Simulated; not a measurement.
CH$_{3}$ClOZn

```json
{"atom": "Zn", "x (Å)": "-0.0782", "y (Å)": "0.9910", "z (Å)": "0.6722"}
{"atom": "O", "x (Å)": "-0.1960", "y (Å)": "-1.0519", "z (Å)": "0.7015"}
{"atom": "C", "x (Å)": "0.0554", "y (Å)": "-0.9037", "z (Å)": "-0.5328"}
{"atom": "H", "x (Å)": "0.2237", "y (Å)": "0.7493", "z (Å)": "-0.9267"}
{"atom": "Cl", "x (Å)": "-0.3254", "y (Å)": "2.3075", "z (Å)": "2.2931"}
{"atom": "H", "x (Å)": "-0.7445", "y (Å)": "-0.9966", "z (Å)": "-1.2820"}
{"atom": "H", "x (Å)": "1.0648", "y (Å)": "-1.0959", "z (Å)": "-0.9253"}
```

A transition-state structure; geometry: PBE0-D4/def2-TZVP.

Computed with RKS PBE0-D4/def2-TZVPP.

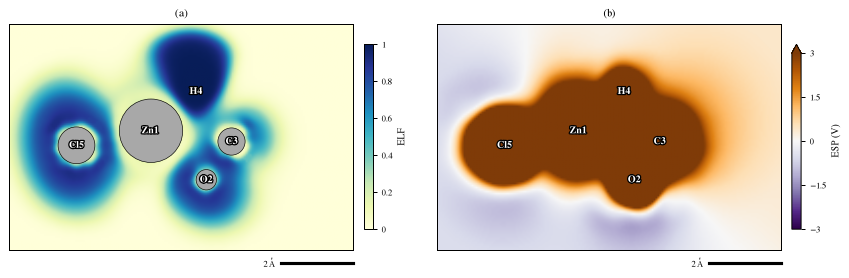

Figure 1. (a) electron localisation function; (b) electrostatic potential on the plane of atoms C3, Zn1 and H4. Grey discs cover the atomic cores in the ELF map.

Q: Describe what can be read from this map.

A:
- The section cuts through Zn, O, C, H and Cl sites.
- C–O (1.27 Å): the ELF peaks at about 0.85 between the atoms, as expected for a short, strongly polar bond.
- Zn–O (2.05 Å): the ELF peaks at about 0.80 in the valence shell of O, 0.6 Å from its nucleus, and is about 0.10 at the midpoint.
- Zn–Cl (2.10 Å): the ELF peaks at about 0.80 in the valence shell of Cl, 0.8 Å from its nucleus, and is about 0.45 at the midpoint.
- C–Zn (2.25 Å): the ELF peaks at about 0.60 in the valence shell of C, 0.7 Å from its nucleus, and is about 0.20 at the midpoint.
- Zn–H (1.65 Å): the ELF climbs to about 1 towards the hydrogen.
- The ELF also peaks beside O2 and Cl5, away from the bonds: lone-pair regions.
- In this plane, outside the dense part of the molecule, the potential is most negative (−1.3 V) near O2.

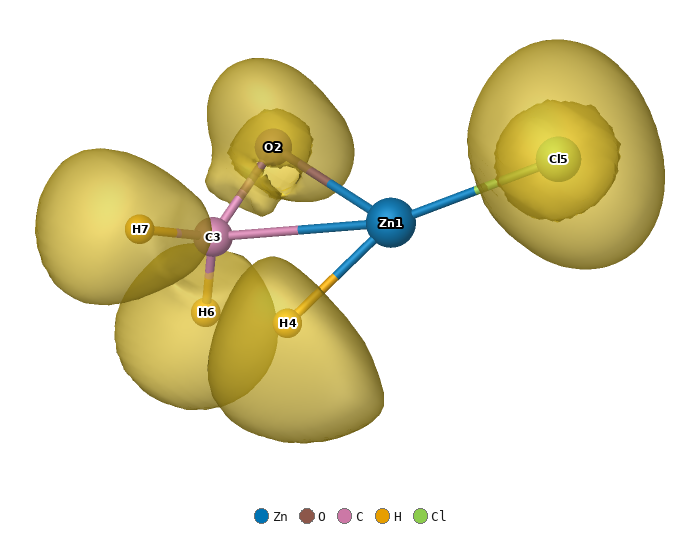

Figure 2. Isosurface of the ELF at 0.75 (yellow), seen at a tilt. Only the valence region is drawn (cores and ρ < 0.01 e/Å³ removed).

Q: Identify the bonds, lone pairs and shells in this picture.

A: The surface consists of three regions around hydrogen nuclei, one region on O in which the atom's valence shell and bonds are merged and one region wrapped around Cl (its valence shell).

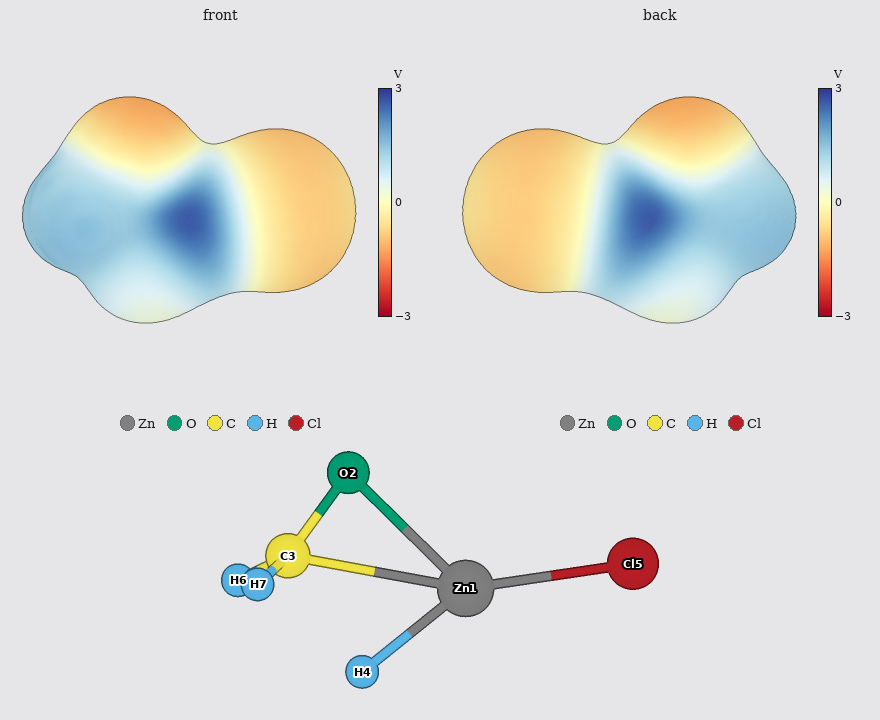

Figure 3. The molecular electrostatic potential painted on the density surface at 0.002 e/bohr³, seen from the front and from behind; red is negative and blue positive. The bare structure is drawn below in the same view.

Q: Describe the electrostatic potential map.

A: The most negative region (about −1.2 V) lies over O2, the most positive (about +2.6 V) over Zn1. O2 is a likely acceptor of a hydrogen bond.

Timing: the PBE0-D4/def2-TZVPP run behind this (7 atoms in its input) took 2 s of wall time on 4 threads of Arm Neoverse V2. The command was `dft run in.yaml --threads 4 --pin off --events-out ev --progress --plain --max-ram 9574MiB`. The host was shared with other jobs. The program was a development build.
